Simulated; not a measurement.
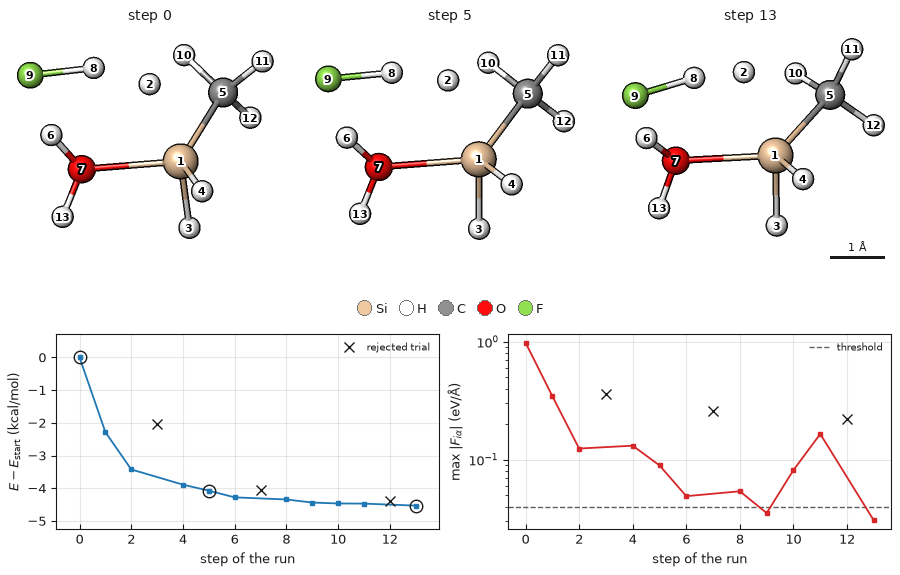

Frames of a constrained relaxation of CH₉FOSi, marked on the history of the run. A ball-and-stick model, seen at a tilt.

The reaction that was planned forms Si1–O7, H6–F9, H2–H8 and breaks Si1–H2, H6–O7, H8–F9 (atoms numbered from 1 in input order).

Theory: RKS PBE0-D4/def2-SVP.

The input:
```yaml
crystal:
  periodic: [false, false, false]
  atoms:
    - {symbol: Si, position_ang: [-0.558900, -0.333100, -0.551900]}
    - {symbol: H, position_ang: [0.063800, -0.858100, 1.126500]}
    - {symbol: H, position_ang: [-1.151300, 0.347600, -1.756000]}
    - {symbol: H, position_ang: [-1.676000, -1.219600, -0.241100]}
    - {symbol: C, position_ang: [1.198700, -0.660500, -1.177500]}
    - {symbol: H, position_ang: [-0.454500, 1.302900, 1.296000]}
    - {symbol: O, position_ang: [-0.668200, 1.328500, 0.316800]}
    - {symbol: H, position_ang: [0.102200, -0.263000, 2.065700]}
    - {symbol: F, position_ang: [-0.073300, 0.740800, 2.688700]}
    - {symbol: H, position_ang: [1.937700, -0.057400, -0.659300]}
    - {symbol: H, position_ang: [1.462900, -1.700700, -1.021000]}
    - {symbol: H, position_ang: [1.285900, -0.458600, -2.239800]}
    - {symbol: H, position_ang: [-1.468900, 1.831300, 0.153000]}
basis:
  gaussian: {orbitals: def2-SVP}
hamiltonian: {xc: pbe0, dispersion: d4}
relax: {f_tol: 0.04, max_steps: 150, escape_saddle: false, constraints: [{distance: [0, 6]}, {distance: [5, 8]}, {distance: [1, 7]}, {distance: [0, 1]}, {distance: [5, 6]}, {distance: [7, 8]}]}
```

Run as
```bash
dft run in.yaml --threads 8 --pin off --events-out ev --progress --plain --max-ram 19148MiB
```

Q: What happens along the run?

A: The atom that moves furthest after the best rigid fit is F9 (0.64 Å). Largest moves by element: F 0.64 Å, H 0.58 Å, O 0.19 Å, Si 0.16 Å, C 0.14 Å. Some distances before and after: Si1–H4 1.460 → 1.490 Å, Si1–H3 1.505 → 1.526 Å, Si1–C5 1.894 → 1.873 Å, C5–H10 1.086 → 1.102 Å. Bond angles that change, for instance: H4–Si1–C5 132.5° → 120.5°, C5–Si1–O7 111.1° → 119.5°, Si1–C5–H10 112.2° → 108.7°. Among other motions, groups turn about Si1–C5 by about 30°, Si1–O7 by about 20°. Over 10 accepted moves (13 points after the start) the energy falls by 4.53 kcal/mol. Largest force component left free by the constraints: 0.98 eV/Å at the start, 0.031 eV/Å at the end. The line search rejected the trial steps at points 3, 7, 12 of the run, counted from 0. The forces were under the threshold at step 9 (counted from 0), but the run went on from there. Cost: 15 s on 8 threads of Arm Neoverse V1, with other jobs on the host. From step 0 to 5: H12 moves most (0.29 Å), energy −4.07 kcal/mol. From step 5 to 13: F9 moves most (0.46 Å), energy −0.46 kcal/mol.
